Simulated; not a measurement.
# Atomic motion in the optical modes of GaAs

A single layer of GaAs with a hexagonal cell, 0.6 Å from its lowest to its highest nuclei, a = 3.991 Å in the plane. Drawn are two of the zone-centre modes. The arrows give direction and relative size of each atom's displacement. Modes computed with PBEsol by linear response (a plane-wave cutoff of 420 eV and 9 × 9 × 1 k-points).

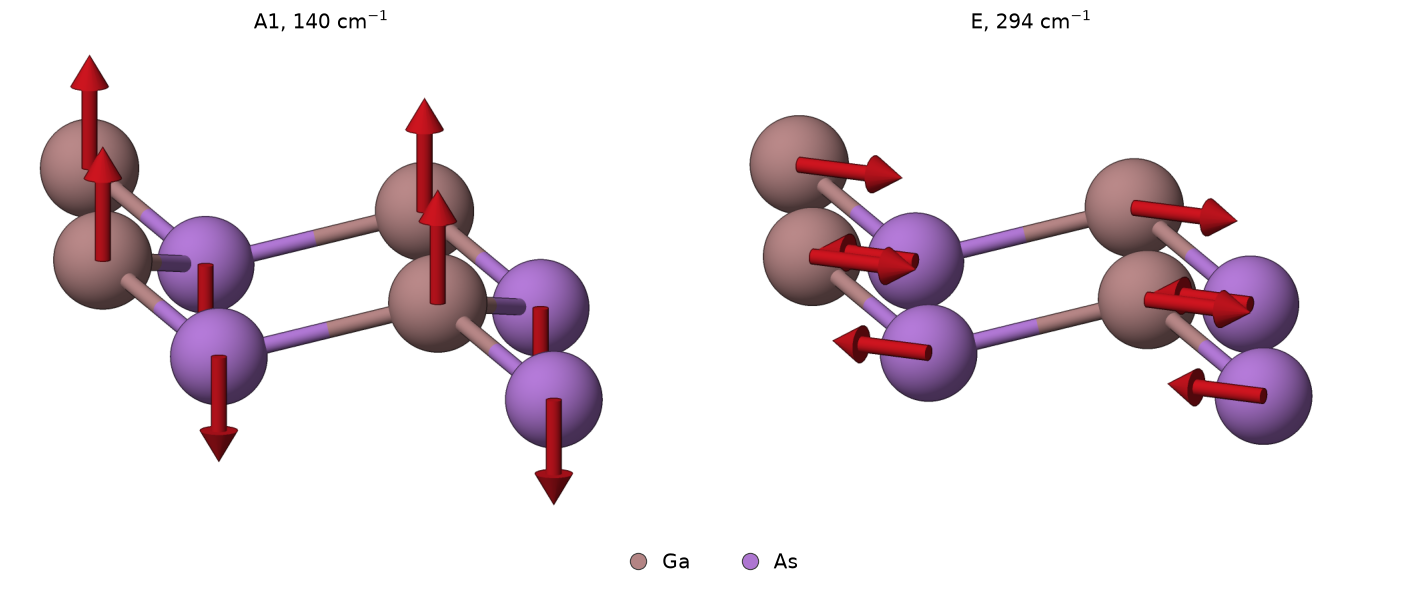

The A1 mode at 140 cm⁻¹: the Ga and As atoms move against each other, Ga 1.1 times as far as As, the inverse of their mass ratio. The E mode at 294 cm⁻¹ is twofold, so the motion can also point elsewhere; in it the Ga and As atoms move against each other, Ga 1.1 times as far as As, the inverse of their mass ratio.

The run (DFPT phonons, PBEsol, GaAs, 2 atoms, k-mesh 9×9×1, cutoff 420 eV) took 25 s on 4 threads of Arm Neoverse V1, shared host.
